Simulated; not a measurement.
Nudged elastic band, with input and output: SiH5F

- system: SiH5F
- method: RHF/def2-SVPD

It belongs to a series of runs on one base structure; here: band between the two ends. Figures and captions count atoms from 1; the log counts them from 0 in places.

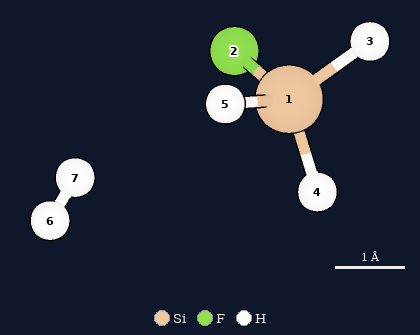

Fig. 1: The structure as given in the input (ball-and-stick view, seen at a tilt; atoms are numbered from 1 in the order of the input). Bond lengths as drawn: F–Si 1.62 Å, H–H 0.75 Å and H–Si 1.47 to 1.48 Å.

The input:
```yaml
crystal:
  periodic: [false, false, false]
  atoms:
    - { symbol: Si, position_ang: [0.559695, 0.0, -0.236841] }
    - { symbol: F, position_ang: [0.437996, 0.0, 1.382426] }
    - { symbol: H, position_ang: [1.994473, 0.0, -0.579431] }
    - { symbol: H, position_ang: [-0.105673, 1.21709, -0.737026] }
    - { symbol: H, position_ang: [-0.105673, -1.21709, -0.737026] }
    - { symbol: H, position_ang: [-3.201702, 0.0, 1.563123] }
    - { symbol: H, position_ang: [-2.513416, 0.0, 1.856273] }
basis:
  gaussian: { orbitals: def2-SVPD }
hamiltonian:
  xc: hf
neb:
  order_check: false
  images: 5
  f_tol: 0.03
  max_iterations: 60
  final_atoms:
    - { symbol: Si, position_ang: [0.15783284, -0.0007322, -0.66789593] }
    - { symbol: F, position_ang: [-2.04689564, 0.00558712, 3.30576482] }
    - { symbol: H, position_ang: [1.60300184, -0.00308268, -0.34916823] }
    - { symbol: H, position_ang: [-0.19225843, 1.21374737, -1.4375352] }
    - { symbol: H, position_ang: [-0.19564959, -1.21247715, -1.44033586] }
    - { symbol: H, position_ang: [-0.6126291, -0.00105427, 0.60254569] }
    - { symbol: H, position_ang: [-1.64770192, -0.00198819, 2.49812271] }
  initial_path:
    images:
      - { positions_ang: [[0.559695, 0.0, -0.236841], [0.437996, 0.0, 1.382426], [1.994473, 0.0, -0.579431], [-0.105673, 1.21709, -0.737026], [-0.105673, -1.21709, -0.737026], [-3.201702, 0.0, 1.563123], [-2.513416, 0.0, 1.856273]] }
      - { positions_ang: [[0.3784467, 0.0, -0.15138716], [0.26777747, 0.0, 1.57411594], [1.80082214, 0.0, -0.5207162], [-0.28672366, 1.20852667, -0.65721161], [-0.28672366, -1.20852667, -0.65721161], [-2.69375349, 0.0, 1.20796692], [-2.1141455, 0.0, 1.71594173]] }
      - { positions_ang: [[0.19719839, 0.0, -0.06593333], [0.09755894, 0.0, 1.76580588], [1.60717128, 0.0, -0.4620014], [-0.46777431, 1.19996333, -0.57739722], [-0.46777431, -1.19996333, -0.57739722], [-2.18580499, 0.0, 0.85281083], [-1.714875, 0.0, 1.57561046]] }
      - { positions_ang: [[0.01595009, 0.0, 0.01952051], [-0.07265959, 0.0, 1.95749582], [1.41352042, 0.0, -0.40328661], [-0.64882497, 1.1914, -0.49758283], [-0.64882497, -1.1914, -0.49758283], [-1.67785648, 0.0, 0.49765475], [-1.3156045, 0.0, 1.43527919]] }
      - { positions_ang: [[0.06324434, -0.00024407, -0.20961831], [-0.73073827, 0.00186237, 2.40691882], [1.47668089, -0.00102756, -0.38524715], [-0.49663612, 1.19884912, -0.81090029], [-0.49776651, -1.19842572, -0.81183384], [-1.32278069, -0.00035142, 0.53261839], [-1.42630364, -0.00066273, 1.78956036]] }
      - { positions_ang: [[0.11053859, -0.00048813, -0.43875712], [-1.38881696, 0.00372474, 2.85634182], [1.53984137, -0.00205512, -0.36720769], [-0.34444727, 1.20629824, -1.12421774], [-0.34670805, -1.20545143, -1.12608485], [-0.9677049, -0.00070284, 0.56758204], [-1.53700278, -0.00132546, 2.14384154]] }
      - { positions_ang: [[0.15783284, -0.0007322, -0.66789593], [-2.04689564, 0.00558712, 3.30576482], [1.60300184, -0.00308268, -0.34916823], [-0.19225843, 1.21374737, -1.4375352], [-0.19564959, -1.21247715, -1.44033586], [-0.6126291, -0.00105427, 0.60254569], [-1.64770192, -0.00198819, 2.49812271]] }
```

Launched with:
```bash
dft run input.yaml --threads 1 --pin off --max-ram 2048MiB --backend cpu --events-out ev --progress --plain --runs-dir out
```

Log:
```
Engine: dft, x86_64-unknown-linux-gnu
Functional definition: HF
  exchange = exact_x
  correlation = 0
871 factors; integrals over basis functions are off by at most 4.3e-4 eV
mean field evaluation 1: about -10641.7483 eV, gradient 2.6e1 eV
mean field evaluation 2: about -10641.7483 eV, gradient 2.6e1 eV
mean field evaluation 4: about -10643.2184 eV, gradient 1.9e0 eV
mean field evaluation 8: about -10643.2332 eV, gradient 1.1e-3 eV
mean field -10643.23316460 eV, -391.1316045564 hartree, gradient 2.2e-5 eV, S^2 0.000000; 0 other end points of the search recorded, 0 dependent functions left out
the calculation of the forces begins
reference -10643.23316460 eV, -391.1316045564 hartree; 14, 14 occupied and 73, 73 virtual orbitals, 871 factors
871 factors; integrals over basis functions are off by at most 9.7e-4 eV
mean field evaluation 16: about -10642.4590 eV, gradient 3.5e-1 eV
mean field -10642.45991627 eV, -391.1031882046 hartree, gradient 2.0e-5 eV, S^2 0.000000; 0 other end points of the search recorded, 0 dependent functions left out
[... from here on the field's lines of each further geometry are left out, up to the last ...]
NEB iter   1: max|band force component| = 2.403e1 eV/Å  barrier→ = 3.5463 eV  barrier← = 2.7730 eV  Δτ_max = 0.2000 Å  (190 SCF iters)
NEB iter   2: max|band force component| = 2.878e0 eV/Å  barrier→ = 2.6358 eV  barrier← = 1.8626 eV  Δτ_max = 0.2000 Å  (126 SCF iters)
NEB iter   3: max|band force component| = 1.393e0 eV/Å  barrier→ = 3.0071 eV  barrier← = 2.2338 eV  Δτ_max = 0.2000 Å  (121 SCF iters)
NEB iter   4: max|band force component| = 1.182e0 eV/Å  barrier→ = 3.4109 eV  barrier← = 2.6376 eV  Δτ_max = 0.2000 Å  (120 SCF iters)
NEB iter   5: max|band force component| = 1.817e0 eV/Å  barrier→ = 3.2009 eV  barrier← = 2.4277 eV  Δτ_max = 0.1025 Å  (118 SCF iters)
NEB iter   6: max|band force component| = 1.134e0 eV/Å  barrier→ = 2.7398 eV  barrier← = 1.9666 eV  Δτ_max = 0.1011 Å  (115 SCF iters)
NEB iter   7: max|band force component| = 6.313e0 eV/Å  barrier→ = 3.0103 eV  barrier← = 2.2370 eV  Δτ_max = 0.0488 Å  (114 SCF iters)
NEB iter   8: max|band force component| = 2.663e0 eV/Å  barrier→ = 2.6185 eV  barrier← = 1.8453 eV  Δτ_max = 0.1016 Å  (106 SCF iters)
NEB iter   9: max|band force component| = 8.458e-1 eV/Å  barrier→ = 2.3228 eV  barrier← = 1.5495 eV  Δτ_max = 0.1375 Å  (112 SCF iters)
NEB iter  10: max|band force component| = 1.161e0 eV/Å  barrier→ = 2.3905 eV  barrier← = 1.6173 eV  CI = image 3  Δτ_max = 0.2000 Å  (111 SCF iters)
NEB iter  11: max|band force component| = 1.431e0 eV/Å  barrier→ = 3.0553 eV  barrier← = 2.2820 eV  CI = image 3  Δτ_max = 0.0996 Å  (119 SCF iters)
NEB iter  12: max|band force component| = 1.294e0 eV/Å  barrier→ = 3.2974 eV  barrier← = 2.5242 eV  CI = image 3  Δτ_max = 0.1023 Å  (116 SCF iters)
NEB iter  13: max|band force component| = 2.326e0 eV/Å  barrier→ = 3.5210 eV  barrier← = 2.7477 eV  CI = image 3  Δτ_max = 0.0506 Å  (116 SCF iters)
NEB iter  14: max|band force component| = 2.170e0 eV/Å  barrier→ = 3.3836 eV  barrier← = 2.6103 eV  CI = image 3  Δτ_max = 0.0979 Å  (109 SCF iters)
NEB iter  15: max|band force component| = 1.242e0 eV/Å  barrier→ = 3.3023 eV  barrier← = 2.5291 eV  CI = image 3  Δτ_max = 0.1890 Å  (109 SCF iters)
NEB iter  16: max|band force component| = 2.070e0 eV/Å  barrier→ = 3.1901 eV  barrier← = 2.4169 eV  CI = image 3  Δτ_max = 0.0983 Å  (107 SCF iters)
NEB iter  17: max|band force component| = 5.295e-1 eV/Å  barrier→ = 3.1560 eV  barrier← = 2.3828 eV  CI = image 3  Δτ_max = 0.0902 Å  (111 SCF iters)
NEB iter  18: max|band force component| = 2.316e-1 eV/Å  barrier→ = 3.1450 eV  barrier← = 2.3717 eV  CI = image 3  Δτ_max = 0.0777 Å  (105 SCF iters)
NEB iter  19: max|band force component| = 5.799e-1 eV/Å  barrier→ = 3.1400 eV  barrier← = 2.3668 eV  CI = image 3  Δτ_max = 0.0387 Å  (100 SCF iters)
NEB iter  20: max|band force component| = 8.652e-2 eV/Å  barrier→ = 3.1395 eV  barrier← = 2.3663 eV  CI = image 3  Δτ_max = 0.0409 Å  (97 SCF iters)
NEB iter  21: max|band force component| = 1.112e-1 eV/Å  barrier→ = 3.1394 eV  barrier← = 2.3661 eV  CI = image 3  Δτ_max = 0.0204 Å  (101 SCF iters)
NEB iter  22: max|band force component| = 1.449e-1 eV/Å  barrier→ = 3.1393 eV  barrier← = 2.3661 eV  CI = image 3  Δτ_max = 0.0102 Å  (97 SCF iters)
NEB iter  23: max|band force component| = 6.679e-2 eV/Å  barrier→ = 3.1393 eV  barrier← = 2.3660 eV  CI = image 3  Δτ_max = 0.0204 Å  (90 SCF iters)
NEB iter  24: max|band force component| = 3.763e-2 eV/Å  barrier→ = 3.1390 eV  barrier← = 2.3658 eV  CI = image 3  Δτ_max = 0.0203 Å  (100 SCF iters)
NEB iter  25: max|band force component| = 3.329e-2 eV/Å  barrier→ = 3.1385 eV  barrier← = 2.3653 eV  CI = image 3  Δτ_max = 0.0102 Å  (100 SCF iters)
NEB iter  26: max|band force component| = 3.045e-2 eV/Å  barrier→ = 3.1381 eV  barrier← = 2.3648 eV  CI = image 3  Δτ_max = 0.0102 Å  (100 SCF iters)
NEB iter  27: max|band force component| = 2.489e-2 eV/Å  barrier→ = 3.1375 eV  barrier← = 2.3643 eV  CI = image 3  Δτ_max = 0.0102 Å  (100 SCF iters)
NEB iter  28: max|band force component| = 2.662e-2 eV/Å  barrier→ = 3.1369 eV  barrier← = 2.3637 eV  CI = image 3  Δτ_max = 0.0204 Å  (21 SCF iters)
NEB iter  29: max|band force component| = 4.448e-2 eV/Å  barrier→ = 3.1356 eV  barrier← = 2.3623 eV  CI = image 3  Δτ_max = 0.0407 Å  (20 SCF iters)
NEB iter  30: max|band force component| = 6.047e-2 eV/Å  barrier→ = 3.1317 eV  barrier← = 2.3585 eV  CI = image 3  Δτ_max = 0.0407 Å  (97 SCF iters)
NEB iter  31: max|band force component| = 6.661e-2 eV/Å  barrier→ = 3.1276 eV  barrier← = 2.3543 eV  CI = image 3  Δτ_max = 0.0406 Å  (99 SCF iters)
NEB iter  32: max|band force component| = 8.160e-2 eV/Å  barrier→ = 3.1233 eV  barrier← = 2.3500 eV  CI = image 3  Δτ_max = 0.0203 Å  (100 SCF iters)
NEB iter  33: max|band force component| = 7.440e-2 eV/Å  barrier→ = 3.1204 eV  barrier← = 2.3472 eV  CI = image 3  Δτ_max = 0.0203 Å  (99 SCF iters)
NEB iter  34: max|band force component| = 7.704e-2 eV/Å  barrier→ = 3.1173 eV  barrier← = 2.3440 eV  CI = image 3  Δτ_max = 0.0203 Å  (98 SCF iters)
NEB iter  35: max|band force component| = 8.154e-2 eV/Å  barrier→ = 3.1140 eV  barrier← = 2.3407 eV  CI = image 3  Δτ_max = 0.0406 Å  (99 SCF iters)
NEB iter  36: max|band force component| = 8.509e-2 eV/Å  barrier→ = 3.1088 eV  barrier← = 2.3355 eV  CI = image 3  Δτ_max = 0.0809 Å  (101 SCF iters)
NEB iter  37: max|band force component| = 9.727e-2 eV/Å  barrier→ = 3.0997 eV  barrier← = 2.3264 eV  CI = image 3  Δτ_max = 0.0808 Å  (104 SCF iters)
NEB iter  38: max|band force component| = 1.167e-1 eV/Å  barrier→ = 3.0911 eV  barrier← = 2.3178 eV  CI = image 3  Δτ_max = 0.0405 Å  (104 SCF iters)
NEB iter  39: max|band force component| = 1.338e-1 eV/Å  barrier→ = 3.0838 eV  barrier← = 2.3105 eV  CI = image 3  Δτ_max = 0.0406 Å  (98 SCF iters)
NEB iter  40: max|band force component| = 1.527e-1 eV/Å  barrier→ = 3.0762 eV  barrier← = 2.3030 eV  CI = image 3  Δτ_max = 0.0807 Å  (101 SCF iters)
NEB iter  41: max|band force component| = 1.776e-1 eV/Å  barrier→ = 3.0647 eV  barrier← = 2.2915 eV  CI = image 3  Δτ_max = 0.0808 Å  (107 SCF iters)
NEB iter  42: max|band force component| = 1.905e-1 eV/Å  barrier→ = 3.0511 eV  barrier← = 2.2778 eV  CI = image 3  Δτ_max = 0.0811 Å  (108 SCF iters)
NEB iter  43: max|band force component| = 1.321e-1 eV/Å  barrier→ = 3.0394 eV  barrier← = 2.2661 eV  CI = image 3  Δτ_max = 0.0815 Å  (111 SCF iters)
NEB iter  44: max|band force component| = 1.474e-1 eV/Å  barrier→ = 3.0329 eV  barrier← = 2.2597 eV  CI = image 3  Δτ_max = 0.0810 Å  (98 SCF iters)
NEB iter  45: max|band force component| = 9.710e-2 eV/Å  barrier→ = 3.0290 eV  barrier← = 2.2557 eV  CI = image 3  Δτ_max = 0.0811 Å  (105 SCF iters)
NEB iter  46: max|band force component| = 8.335e-2 eV/Å  barrier→ = 3.0282 eV  barrier← = 2.2549 eV  CI = image 3  Δτ_max = 0.0810 Å  (100 SCF iters)
NEB iter  47: max|band force component| = 5.481e-2 eV/Å  barrier→ = 3.0281 eV  barrier← = 2.2548 eV  CI = image 3  Δτ_max = 0.0813 Å  (102 SCF iters)
NEB iter  48: max|band force component| = 6.781e-2 eV/Å  barrier→ = 3.0280 eV  barrier← = 2.2548 eV  CI = image 3  Δτ_max = 0.0407 Å  (101 SCF iters)
NEB iter  49: max|band force component| = 3.332e-2 eV/Å  barrier→ = 3.0280 eV  barrier← = 2.2548 eV  CI = image 3  Δτ_max = 0.0325 Å  (100 SCF iters)
NEB iter  50: max|band force component| = 3.459e-2 eV/Å  barrier→ = 3.0280 eV  barrier← = 2.2548 eV  CI = image 3  Δτ_max = 0.0163 Å  (100 SCF iters)
the calculation of the forces begins
reference -10642.45058753 eV, -391.1028453797 hartree; 14, 14 occupied and 73, 73 virtual orbitals, 871 factors
871 factors; integrals over basis functions are off by at most 7.0e-4 eV
mean field -10640.20516256 eV, -391.0203275340 hartree, gradient 1.1e-5 eV, S^2 0.000000; 1 other end points of the search recorded, 0 dependent functions left out
the calculation of the forces begins
reference -10640.20516256 eV, -391.0203275340 hartree; 14, 14 occupied and 73, 73 virtual orbitals, 871 factors
NEB iter  51: max|band force component| = 2.580e-2 eV/Å  barrier→ = 3.0280 eV  barrier← = 2.2548 eV  CI = image 3  Δτ_max = 0.0000 Å  (237 SCF iters)
```

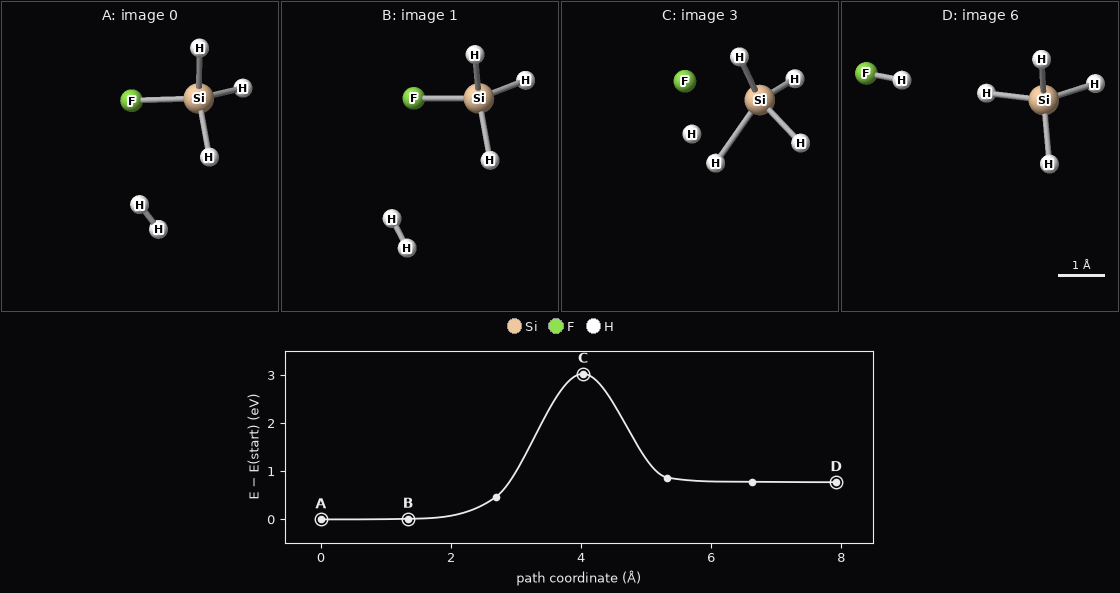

Fig. 2: Images of the last band (counted from 0; ball-and-stick, seen at a tilt) above the energy along the path; the line is a cubic interpolation that uses the forces. The highest image is number 3, 3.028 eV above the start and 2.255 eV above the end (the climbing image); the end lies 0.773 eV above the start. The path is 7.93 Å long. The band converged in 51 iterations.

```
Total energy: -10640.20516256 eV, -391.0203275340 hartree
Atom 0 at    -0.211145    -0.001576    -0.083928 Å, force    -0.000248     0.000062    -0.001012 eV/Å
Atom 1 at    -0.184097     0.776280     1.738336 Å, force    -0.000619    -0.000205    -0.001744 eV/Å
Atom 2 at     1.158732    -0.474960     0.147846 Å, force     0.000619    -0.000969     0.000487 eV/Å
Atom 3 at    -0.444842     1.349044    -0.608902 Å, force    -0.000262     0.000294     0.000156 eV/Å
Atom 4 at    -0.772140    -0.922469    -1.113160 Å, force     0.000030     0.000537    -0.000158 eV/Å
Atom 5 at    -1.438252    -0.660923     0.914290 Å, force     0.001137    -0.000188    -0.001062 eV/Å
Atom 6 at    -1.042556    -0.065395     1.517017 Å, force    -0.000657     0.000469     0.003332 eV/Å
Dipole moment:    -0.149433    -0.226754    -0.232310 e Å
this run last wrote the band of iteration 51 to [file]; this run last wrote the band within `neb.f_tol` of iteration 28 to [file]
```

The last band as extended XYZ (Å, eV, eV/Å):
```
7
Properties=species:S:1:pos:R:3:forces:R:3 image=0 energy=-10643.23316
Si    0.5597    0.0000   -0.2368    0.0051   0.0000   0.0229
F     0.4380    0.0000    1.3824    0.0023   0.0000  -0.0261
H     1.9945    0.0000   -0.5794   -0.0078   0.0000   0.0043
H    -0.1057    1.2171   -0.7370    0.0001  -0.0045  -0.0011
H    -0.1057   -1.2171   -0.7370    0.0001   0.0045  -0.0011
H    -3.2017    0.0000    1.5631    0.0173   0.0000   0.0085
H    -2.5134    0.0000    1.8563   -0.0171   0.0000  -0.0074
7
Properties=species:S:1:pos:R:3:forces:R:3 image=1 energy=-10643.22170
Si    0.4638    0.1629   -0.2197    0.0083  -0.0026  -0.0037
F     0.2680    0.4477    1.3663    0.0087   0.0000  -0.0034
H     1.7956   -0.4425   -0.4025    0.0093   0.0049  -0.0055
H     0.3633    1.4554   -0.9219    0.0050   0.0036  -0.0034
H    -0.6013   -0.7598   -0.6511    0.0074  -0.0010  -0.0025
H    -2.8886   -0.5890    1.4747   -0.0269  -0.0012   0.0161
H    -2.3351   -0.2746    1.8657   -0.0117  -0.0037   0.0024
7
Properties=species:S:1:pos:R:3:forces:R:3 image=2 energy=-10642.77078
Si    0.1523    0.2012   -0.1139    0.2733   0.1775  -0.0070
F    -0.0323    0.6856    1.4367    0.1055  -0.0403  -0.2836
H     1.4336   -0.5114   -0.0817    0.2581   0.0996  -0.2283
H     0.0758    1.4601   -0.8623    0.2666   0.0859  -0.2162
H    -0.8432   -0.7190   -0.7077   -0.0321   0.1112   0.3442
H    -2.0229   -0.7703    1.1621   -0.3930  -0.1705   0.2403
H    -1.6977   -0.3462    1.6783   -0.4783  -0.2634   0.1506
7
Properties=species:S:1:pos:R:3:forces:R:3 image=3 energy=-10640.20516
Si   -0.2111   -0.0016   -0.0839   -0.0002   0.0001  -0.0010
F    -0.1841    0.7763    1.7383   -0.0006  -0.0002  -0.0017
H     1.1587   -0.4750    0.1478    0.0006  -0.0010   0.0005
H    -0.4448    1.3490   -0.6089   -0.0003   0.0003   0.0002
H    -0.7721   -0.9225   -1.1132    0.0000   0.0005  -0.0002
H    -1.4383   -0.6609    0.9143    0.0011  -0.0002  -0.0011
H    -1.0426   -0.0654    1.5170   -0.0007   0.0005   0.0033
7
Properties=species:S:1:pos:R:3:forces:R:3 image=4 energy=-10642.36377
Si   -0.2230   -0.1756   -0.4152   -0.0157  -0.0484  -0.0824
F    -0.5954    0.7729    2.4819   -0.0495   0.0246   0.1486
H     1.0782   -0.5062    0.2039   -0.0227  -0.0130  -0.0268
H    -0.3694    1.2873   -0.5718   -0.0077  -0.0315  -0.0191
H    -0.3664   -0.8548   -1.7176    0.0433  -0.0130  -0.1122
H    -1.3253   -0.6914    0.4487    0.0378   0.0044  -0.0597
H    -1.1330    0.1677    2.0816    0.0146   0.0769   0.1517
7
Properties=species:S:1:pos:R:3:forces:R:3 image=5 energy=-10642.45059
Si   -0.0403   -0.0851   -0.6246    0.0019   0.0003  -0.0031
F    -1.3357    0.3869    3.2163   -0.0066  -0.0025   0.0081
H     1.2804   -0.2020    0.0322    0.0027   0.0004  -0.0050
H    -0.2676    1.3067   -1.0712    0.0020   0.0001  -0.0049
H    -0.1252   -1.0133   -1.7734   -0.0015  -0.0022  -0.0013
H    -1.0983   -0.4519    0.3552    0.0025   0.0028   0.0011
H    -1.3476    0.0588    2.3771   -0.0011   0.0011   0.0050
7
Properties=species:S:1:pos:R:3:forces:R:3 image=6 energy=-10642.45992
Si    0.1578   -0.0007   -0.6679    0.0032   0.0003  -0.0014
F    -2.0469    0.0056    3.3058   -0.0065  -0.0011   0.0023
H     1.6030   -0.0031   -0.3492   -0.0041  -0.0002  -0.0002
H    -0.1923    1.2137   -1.4375   -0.0006  -0.0011   0.0025
H    -0.1956   -1.2125   -1.4403   -0.0004   0.0012   0.0028
H    -0.6126   -0.0011    0.6025    0.0007  -0.0007  -0.0043
H    -1.6477   -0.0020    2.4981    0.0078   0.0016  -0.0017
```

Results in brief:

```csv
quantity,value
outcome,converged
"highest image above the start",3.028 eV
"highest image above the end",2.255 eV
hardware,"1 thread of Intel Xeon @ 2.60GHz (Ice Lake), 24 GiB of memory available, shared host"
wall time,3.9 min
peak memory,0.16 GiB
```

Remarks:

Whether the highest image is a saddle point, and of what order, was not checked.
